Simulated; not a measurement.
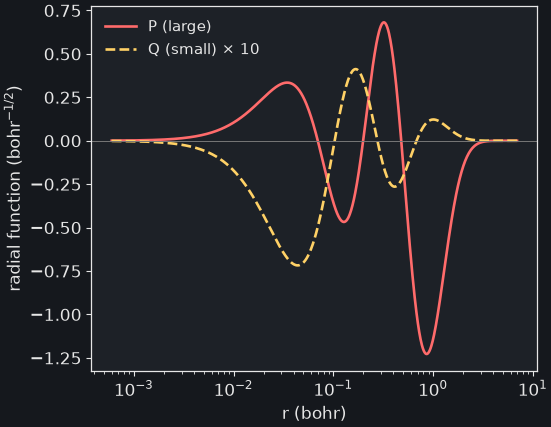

The Po⁵⁺ ion in the configuration [Xe] 4f14 5d10 6s1. Theory: Dirac Kohn-Sham, PBE, spin-unpolarised, spherical densities, point nucleus (computed with the in-house radial solver).

The plot shows the large and small radial components of one occupied spinor.

Q: Which spinor (n, l, j) is it?

Answer: It is 5p3/2. The spinor has κ = −2: the large component has l = 1 and 3 radial nodes (r = 0.0698, 0.199 and 0.480 bohr), the small one has l = 2. The small component carries 0.059 % of the norm; ⟨r⟩ = 0.943 bohr and the eigenvalue is −153.5 eV. The nodes of P give n − l − 1 and its extent picks the shell; Q has as many nodes as P for κ < 0 and one more for κ > 0.

Run time: the run behind this took 0.22 s (wall time) on one thread (processor not recorded).
